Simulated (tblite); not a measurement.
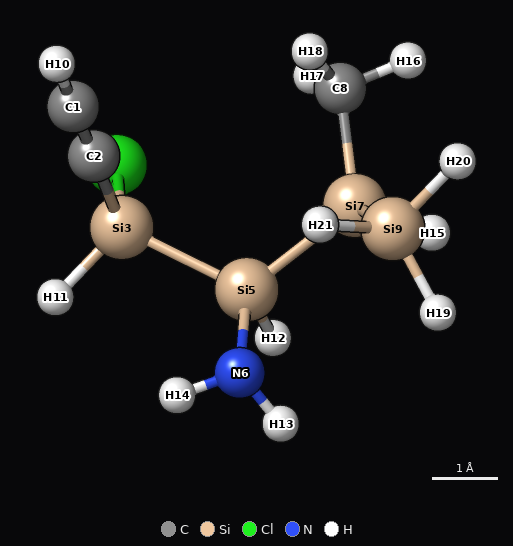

Figure 1. The input geometry (ball-and-stick view, seen at a tilt; atoms are numbered from 1 in the order of the input).

## Geometry relaxation of C₃H₁₂ClNSi₄

C₃H₁₂ClNSi₄, computed with GFN2-xTB geometry optimisation, gas phase (tblite 0.8.0).

The program's output
```
step      E/eV     max force
  0    -730.47112    2.958
  1    -730.79044    3.551
  2    -730.68939    6.863
  3    -730.95193    0.547
  4    -730.98998    0.511
  5    -731.12757    1.952
  6    -731.18407    1.189
  7    -731.21738    0.400
  8    -731.24645    0.754
  9    -731.27870    1.152
 10    -731.30234    0.827
 11    -731.31548    0.201
 12    -731.32243    0.326
 13    -731.32797    0.400
 14    -731.33348    0.276
 15    -731.33901    0.180
 16    -731.34378    0.209
 17    -731.34751    0.246
 18    -731.35084    0.172
 19    -731.35436    0.179
 20    -731.35778    0.171
 21    -731.36041    0.188
 22    -731.36227    0.115
 23    -731.36375    0.082
 24    -731.36530    0.128
 25    -731.36724    0.171
 26    -731.36949    0.154
 27    -731.37186    0.133
 28    -731.37433    0.141
 29    -731.37706    0.229
 30    -731.38007    0.207
 31    -731.38336    0.196
 32    -731.38657    0.153
 33    -731.38956    0.165
 34    -731.39254    0.173
 35    -731.39537    0.203
 36    -731.39751    0.206
 37    -731.39927    0.162
 38    -731.40064    0.129
 39    -731.40173    0.080
 40    -731.40255    0.083
 41    -731.40365    0.109
 42    -731.40459    0.090
 43    -731.40553    0.074
 44    -731.40631    0.100
 45    -731.40688    0.087
 46    -731.40759    0.075
 47    -731.40852    0.071
 48    -731.40996    0.083
 49    -731.41109    0.097
 50    -731.41225    0.089
 51    -731.41289    0.077
 52    -731.41355    0.060
 53    -731.41418    0.080
 54    -731.41476    0.061
 55    -731.41521    0.048
 56    -731.41564    0.056
 57    -731.41605    0.084
 58    -731.41634    0.075
 59    -731.41654    0.039
 60    -731.41670    0.030
 61    -731.41691    0.052
 62    -731.41718    0.069
 63    -731.41761    0.056
 64    -731.41791    0.043
 65    -731.41812    0.032
 66    -731.41829    0.036
 67    -731.41846    0.043
 68    -731.41866    0.055
 69    -731.41890    0.055
 70    -731.41916    0.040
 71    -731.41943    0.036
 72    -731.41968    0.038
 73    -731.41991    0.038
 74    -731.42010    0.041
 75    -731.42027    0.034
 76    -731.42044    0.035
 77    -731.42061    0.037
 78    -731.42081    0.038
 79    -731.42104    0.046
 80    -731.42127    0.037
 81    -731.42146    0.038
 82    -731.42160    0.035
 83    -731.42171    0.026
 84    -731.42181    0.021
 85    -731.42190    0.024
 86    -731.42201    0.028
 87    -731.42213    0.034
 88    -731.42226    0.040
 89    -731.42238    0.031
 90    -731.42248    0.024
 91    -731.42257    0.021
 92    -731.42266    0.029
 93    -731.42278    0.034
 94    -731.42291    0.028
 95    -731.42302    0.025
 96    -731.42308    0.016
 97    -731.42311    0.014
 98    -731.42314    0.015
 99    -731.42318    0.020
100    -731.42324    0.026
101    -731.42330    0.023
102    -731.42336    0.014
103    -731.42339    0.012
104    -731.42342    0.013
105    -731.42345    0.014
106    -731.42348    0.013
107    -731.42350    0.009
```

Trajectory as extended XYZ (Å, eV, eV/Å), 5 of the 108 frames kept, from step=0 to step=107
```
21
Properties=species:S:1:pos:R:3:forces:R:3 step=0 energy=-730.47112
C     2.9850    1.5891    0.8864   -0.1940  -0.2840  -0.2130
C     2.6702    0.5977    0.2561    0.8010   1.7680   1.2710
Si    2.2508   -0.9120   -0.6544    1.7600  -1.0390  -0.5780
Cl    2.8585   -2.6166    0.3507   -0.1380   0.5350  -0.1900
Si    0.1110   -0.8774   -1.1633   -0.7410  -0.3130  -2.8470
N    -0.2877    0.2796   -2.4980    0.2070  -1.4270   0.0030
Si   -1.3026   -0.5108    0.4593   -1.6500  -0.3610   0.7340
C    -0.6280   -0.6751    2.1827   -0.6640  -0.7330   1.8960
Si   -2.3165    1.4552    0.1489   -1.1820   0.8480   0.2120
H     3.2288    2.4879    1.4328   -0.2130  -0.7880  -0.4790
H     3.0067   -0.8674   -1.9367    0.1950  -0.0170   0.3500
H    -0.2239   -2.2153   -1.7415    0.1330   0.0350   0.0130
H    -1.0161   -0.1780   -3.1024    1.1450   0.9500   0.5860
H     0.5450    0.5218   -3.0619   -0.9810  -0.1810   0.2470
H    -2.3993   -1.5146    0.3601    0.1330  -0.0770   0.0770
H    -1.5229   -0.8862    2.8468    0.9440   0.2530  -0.5520
H     0.0170   -1.5697    2.3168   -0.1150   0.8940  -0.0280
H    -0.1916    0.2481    2.5932    0.1680  -0.6320  -0.2820
H    -3.2929    1.3628   -0.9588    0.2020   0.1750   0.1990
H    -3.1176    1.7574    1.3729    0.1820   0.1520  -0.3820
H    -1.3826    2.5404   -0.0901    0.0070   0.2400  -0.0390
21
Properties=species:S:1:pos:R:3:forces:R:3 step=27 energy=-731.37186
C     2.9628    1.5796    0.8638    0.0310  -0.0190   0.0150
C     2.7239    0.6157    0.1863    0.0230   0.0480   0.0260
Si    2.3521   -0.8994   -0.8075   -0.0360  -0.0400   0.0220
Cl    2.8976   -2.4716    0.3816    0.0290  -0.0650   0.0750
Si    0.0851   -1.0859   -1.2400   -0.1000   0.0310   0.0340
N    -0.2003    0.1308   -2.4433   -0.0010  -0.0200  -0.0450
Si   -1.4765   -0.5666    0.4411    0.1290  -0.0310  -0.0020
C    -0.6691   -0.7108    2.1689   -0.0250  -0.0060   0.0180
Si   -2.4642    1.5250    0.2124   -0.0180   0.0140   0.0130
H     3.1998    2.4140    1.4572   -0.0270   0.0710   0.0270
H     3.3701   -0.8733   -1.8667    0.0030   0.0050  -0.0620
H    -0.1310   -2.4511   -1.7975   -0.0010   0.0280  -0.0110
H    -1.0500    0.0882   -2.9801   -0.0450   0.0420   0.0490
H     0.5418    0.4608   -3.0371    0.0240  -0.0380  -0.0180
H    -2.5292   -1.6113    0.4569   -0.0310  -0.0290  -0.0260
H    -1.4307   -0.8520    2.9296   -0.0320   0.0130   0.0290
H     0.0085   -1.5577    2.2414    0.0140   0.0410  -0.0440
H    -0.1135    0.1843    2.4377    0.0450  -0.0450  -0.0730
H    -3.3861    1.5452   -0.9307    0.0200   0.0270   0.0150
H    -3.2528    2.0000    1.3598    0.0390  -0.0320  -0.0400
H    -1.4472    2.5531   -0.0342   -0.0410   0.0040  -0.0010
21
Properties=species:S:1:pos:R:3:forces:R:3 step=54 energy=-731.41476
C     2.9228    1.6114    0.8919    0.0070   0.0480   0.0230
C     2.6946    0.6256    0.2426    0.0010  -0.0430  -0.0380
Si    2.3330   -0.9137   -0.7268    0.0250  -0.0220  -0.0040
Cl    2.8885   -2.4560    0.5081   -0.0240   0.0060   0.0020
Si    0.0838   -1.1057   -1.2600   -0.0350   0.0030   0.0500
N    -0.1371    0.1383   -2.4430    0.0140  -0.0050   0.0140
Si   -1.4796   -0.5814    0.3936    0.0140   0.0100   0.0320
C    -0.6171   -0.7217    2.0885    0.0220   0.0020   0.0370
Si   -2.4720    1.5152    0.2197   -0.0050   0.0060  -0.0190
H     3.1346    2.4770    1.4528   -0.0190  -0.0090   0.0030
H     3.3426   -0.9119   -1.7974    0.0190   0.0110   0.0070
H    -0.1409   -2.4632   -1.8299    0.0050   0.0030  -0.0130
H    -1.0690    0.3858   -2.7305    0.0040   0.0020  -0.0330
H     0.4864    0.2010   -3.2307   -0.0190   0.0160  -0.0220
H    -2.5326   -1.6271    0.4276   -0.0140   0.0080  -0.0180
H    -1.3375   -0.7075    2.9015    0.0030   0.0050  -0.0010
H    -0.0449   -1.6407    2.1786   -0.0170  -0.0250  -0.0110
H     0.0743    0.1006    2.2510    0.0160   0.0200  -0.0210
H    -3.3946    1.5793   -0.9220    0.0040  -0.0030   0.0050
H    -3.2592    1.9345    1.3844   -0.0020  -0.0110   0.0030
H    -1.4849    2.5772   -0.0004   -0.0010  -0.0210   0.0040
21
Properties=species:S:1:pos:R:3:forces:R:3 step=80 energy=-731.42127
C     2.8666    1.6189    0.8922   -0.0020   0.0170   0.0040
C     2.6923    0.6273    0.2342   -0.0160  -0.0290  -0.0160
Si    2.3405   -0.9197   -0.7287    0.0150  -0.0150   0.0190
Cl    2.7904   -2.4615    0.5532    0.0020   0.0160  -0.0010
Si    0.0882   -1.0813   -1.2713   -0.0050  -0.0030  -0.0030
N    -0.1369    0.1529   -2.4649    0.0340   0.0120  -0.0020
Si   -1.4620   -0.5712    0.4010    0.0170  -0.0090  -0.0010
C    -0.5716   -0.7258    2.0796    0.0060  -0.0080   0.0190
Si   -2.4756    1.5126    0.2304    0.0070   0.0040  -0.0110
H     3.0351    2.4894    1.4604    0.0000  -0.0110  -0.0060
H     3.4025   -0.9653   -1.7473   -0.0180   0.0150   0.0110
H    -0.1406   -2.4361   -1.8444    0.0010  -0.0170  -0.0090
H    -1.0705    0.4098   -2.7372   -0.0190   0.0010  -0.0160
H     0.4658    0.1936   -3.2709   -0.0100   0.0050   0.0150
H    -2.5151   -1.6169    0.4320   -0.0090  -0.0010  -0.0020
H    -1.2607   -0.6038    2.9103   -0.0030   0.0280   0.0020
H    -0.1015   -1.6983    2.1956    0.0130   0.0000  -0.0210
H     0.2078    0.0255    2.1814   -0.0050  -0.0100   0.0020
H    -3.3844    1.5703   -0.9217   -0.0030   0.0000  -0.0030
H    -3.2815    1.9122    1.3878   -0.0120   0.0000   0.0160
H    -1.4975    2.5842    0.0277    0.0080   0.0050   0.0020
21
Properties=species:S:1:pos:R:3:forces:R:3 step=107 energy=-731.42350
C     2.8174    1.6211    0.8856   -0.0020  -0.0060  -0.0020
C     2.6507    0.6228    0.2356   -0.0010  -0.0030   0.0050
Si    2.3227   -0.9373   -0.7134    0.0040  -0.0020   0.0010
Cl    2.7755   -2.4581    0.5897   -0.0040   0.0050  -0.0020
Si    0.0777   -1.0975   -1.2854   -0.0030   0.0050   0.0010
N    -0.1332    0.1593   -2.4591    0.0010  -0.0030   0.0050
Si   -1.4574   -0.5746    0.3970    0.0010  -0.0030   0.0000
C    -0.5413   -0.7229    2.0629    0.0000  -0.0020  -0.0020
Si   -2.4670    1.5128    0.2372    0.0000  -0.0010   0.0010
H     2.9795    2.4950    1.4499   -0.0030   0.0020  -0.0050
H     3.3952   -0.9767   -1.7194   -0.0020   0.0030  -0.0050
H    -0.1514   -2.4429   -1.8819    0.0030  -0.0010   0.0040
H    -1.0638    0.3925   -2.7633   -0.0020   0.0040  -0.0030
H     0.4962    0.2335   -3.2413    0.0060  -0.0010  -0.0010
H    -2.5199   -1.6103    0.4477    0.0000  -0.0050   0.0010
H    -1.2016   -0.5317    2.9037   -0.0090   0.0000   0.0030
H    -0.1226   -1.7160    2.1987    0.0040  -0.0050   0.0010
H     0.2811   -0.0146    2.1223    0.0060   0.0060  -0.0030
H    -3.3666    1.5803   -0.9216   -0.0010   0.0030  -0.0020
H    -3.2863    1.8893    1.3944   -0.0040   0.0020   0.0010
H    -1.4936    2.5931    0.0600    0.0070   0.0000   0.0010
```

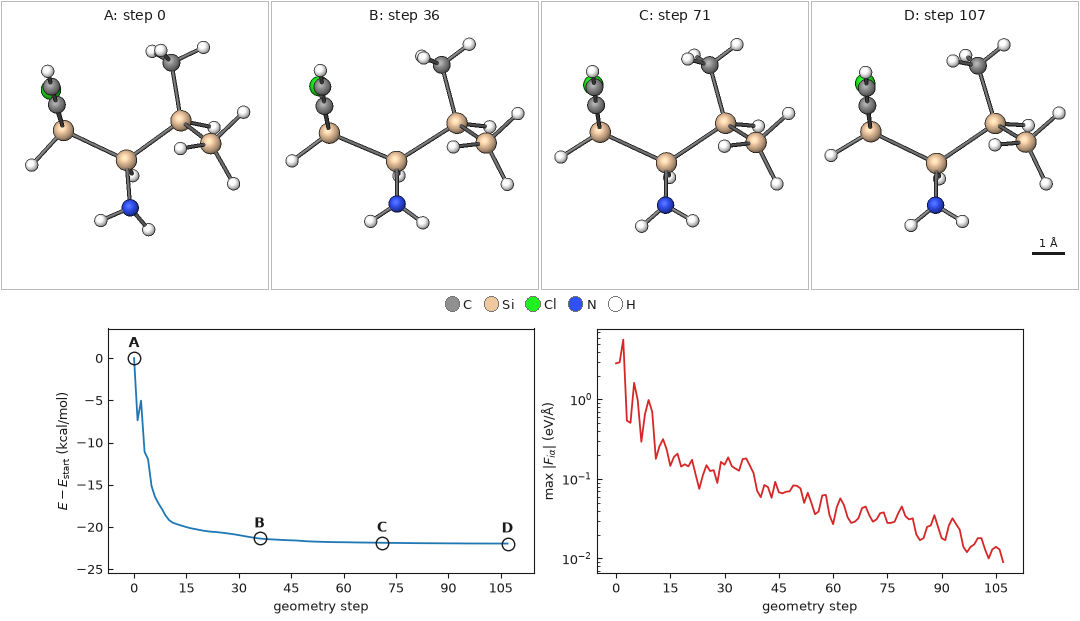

Figure 2. Frames of the relaxation (ball-and-stick view, seen at a tilt) above the curves, on which the letters mark them (steps are counted from 0).

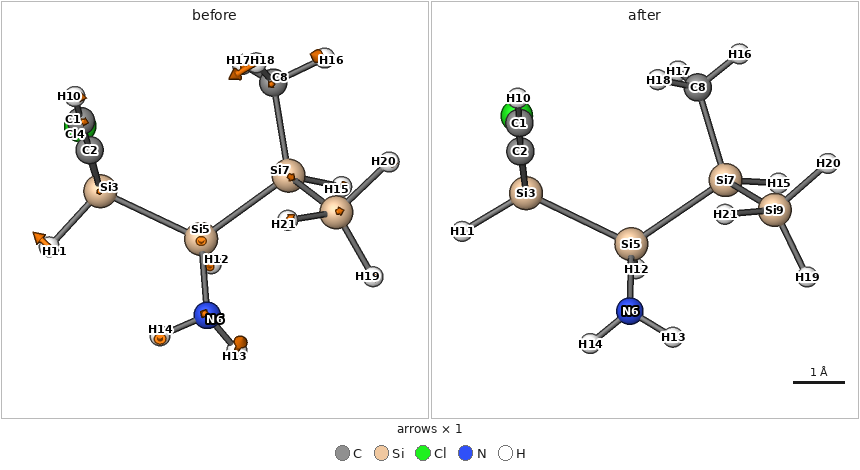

Figure 3. Before (left) and after (right) the relaxation, at one scale (ball-and-stick view, seen at a tilt). The orange arrows give the displacements, at true length. The largest move after the best rigid fit is that of H18, 0.72 Å. By element the largest moves are H 0.72 Å, Cl 0.30 Å, Si 0.25 Å, N 0.20 Å, C 0.17 Å. Distances before and after: Si5–Si7 2.183 → 2.337 Å, Si3–Si5 2.200 → 2.322 Å, Si7–Si9 2.234 → 2.324 Å, Si5–N6 1.811 → 1.733 Å. Among the angles that change: Si5–Si3–H11 107.1° → 122.3°, Si5–N6–H13 107.3° → 119.0°, Si3–Si5–N6 113.3° → 103.6°. The energy falls by 22.0 kcal/mol in 107 geometry steps. Largest force component: 2.8 eV/Å at the start, 0.009 eV/Å at the end. (Atoms are counted from 1 in the order of the input.)

The run was set up as follows.

Input file
```
{"job": {"kind": "relax", "xc": "GFN2-xTB", "basis": "xTB"}, "charge": 0, "multiplicity": 1}
C      2.985000     1.589100     0.886400
C      2.670200     0.597700     0.256100
Si     2.250800    -0.912000    -0.654400
Cl     2.858500    -2.616600     0.350700
Si     0.111000    -0.877400    -1.163300
N     -0.287700     0.279600    -2.498000
Si    -1.302600    -0.510800     0.459300
C     -0.628000    -0.675100     2.182700
Si    -2.316500     1.455200     0.148900
H      3.228800     2.487900     1.432800
H      3.006700    -0.867400    -1.936700
H     -0.223900    -2.215300    -1.741500
H     -1.016100    -0.178000    -3.102400
H      0.545000     0.521800    -3.061900
H     -2.399300    -1.514600     0.360100
H     -1.522900    -0.886200     2.846800
H      0.017000    -1.569700     2.316800
H     -0.191600     0.248100     2.593200
H     -3.292900     1.362800    -0.958800
H     -3.117600     1.757400     1.372900
H     -1.382600     2.540400    -0.090100
```

The first line tells a small driver script what to run in tblite; the rest is the geometry in Å.

Launched with:
```bash
OMP_NUM_THREADS=1 python <driver script> task.json out
```

Summary

| quantity | value |
| --- | --- |
| outcome | converged |
| total energy | −731.4235 eV |
| hardware | 1 CPU thread, shared host |
| wall time | 1.6 s |
| peak memory | 0.18 GiB |

Hardware used: one thread of Arm Neoverse V2. The machine was shared with other jobs.
